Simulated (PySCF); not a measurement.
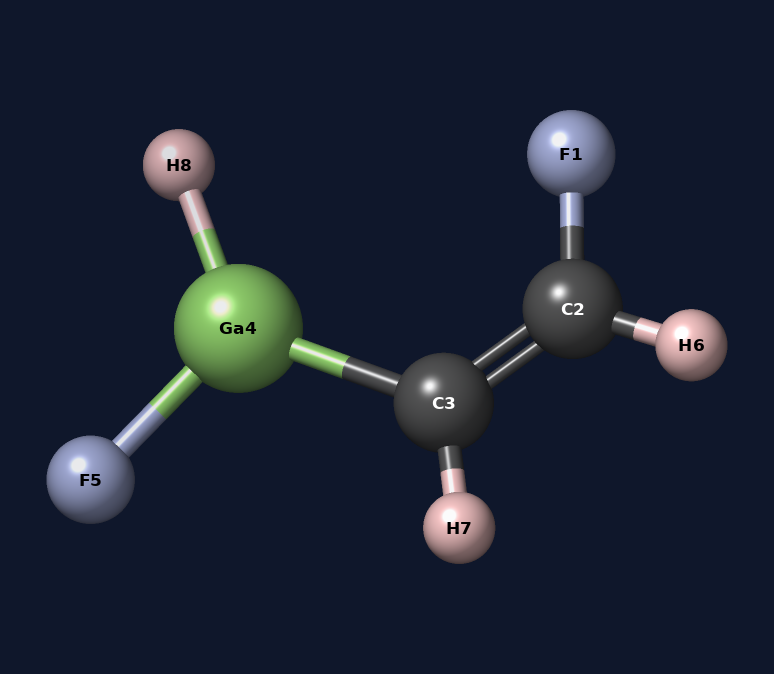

Computed geometry: PBE0-D3(BJ)/def2-SVP optimisation. No frequency run is at hand to confirm it as a minimum. Properties computed with delta-SCF UKS PBE, pcX-2 on the ionised atom, pcseg-1 elsewhere, spin-free X2C (PySCF 2.14.0).

Give the core-electron binding energies (to vacuum) of F1 1s, C2 1s, C3 1s, F5 1s.

| atom | level | binding energy (eV) |
| --- | --- | --- |
| F1 | 1s | 692.4 |
| C2 | 1s | 292.5 |
| C3 | 1s | 289.7 |
| F5 | 1s | 689.5 |

Timing: the PySCF run behind this (8 atoms in its input) took 11 s (wall time) on one thread of Arm Neoverse V1, with a peak memory of 0.49 GiB. The host was shared, so the time is rough.
